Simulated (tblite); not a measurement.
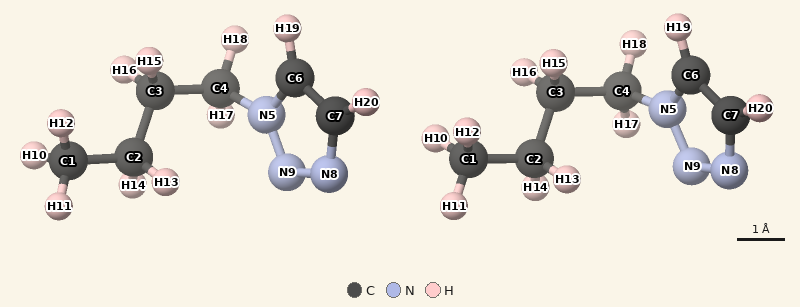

Two geometries of C$_{6}$H$_{11}$N$_{3}$, drawn at one scale. One is the start of a relaxation, the other its converged end. The picture is a ball-and-stick view, seen from a free direction.

Level of theory: GFN2-xTB geometry optimisation, gas phase in tblite 0.8.0. 

**Which one is relaxed?**

The right one is the relaxed one. H10 moves most after the best rigid fit: 0.41 Å. Largest moves by element: H 0.41 Å, N 0.20 Å, C 0.13 Å. Some distances before and after: N8–N9 1.343 → 1.279 Å, C3–C4 1.485 → 1.531 Å, C1–H10 1.134 → 1.088 Å, C3–H15 1.124 → 1.093 Å. Among the angles between lasting bonds that change: C4–N5–N9 130.2° → 121.9°, C4–N5–C6 120.1° → 128.3°, H17–C4–H18 103.9° → 109.3°. Among other motions, torsion angles change about C1–C2 by about 20°. The energy falls by 11.7 kcal/mol in 81 geometry steps.

Cost: the GFN2-xTB geometry optimisation behind this (20 atoms in its input) took 0.89 s (wall time) on one thread of Arm Neoverse N1, with a peak memory of 0.18 GiB. The host was shared with other jobs.
